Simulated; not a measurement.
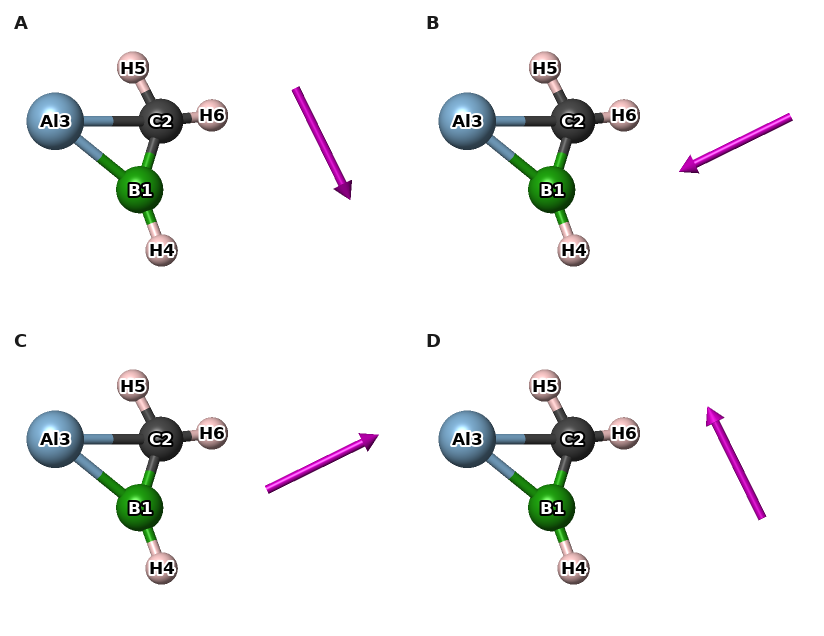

The same molecule four times, each with an arrow. The species is neutral and a spin doublet. The computed structure is the end point of a PBE-D4/def2-SVP optimisation. No frequency run is at hand to confirm it as a minimum. Properties computed with UKS PBE-D4/def2-SVP.

**Which arrow points along the dipole moment, from the negative to the positive end?**

D. The dipole moment is 1.23 D; it points from the side of H4 to the side of H5 (the outermost atoms at the two ends).

Timing: the run behind this (6 atoms in its input) took 7 s (wall time) on 2 threads of Arm Neoverse V2. The host was shared, so the time is rough. The program was a development build.
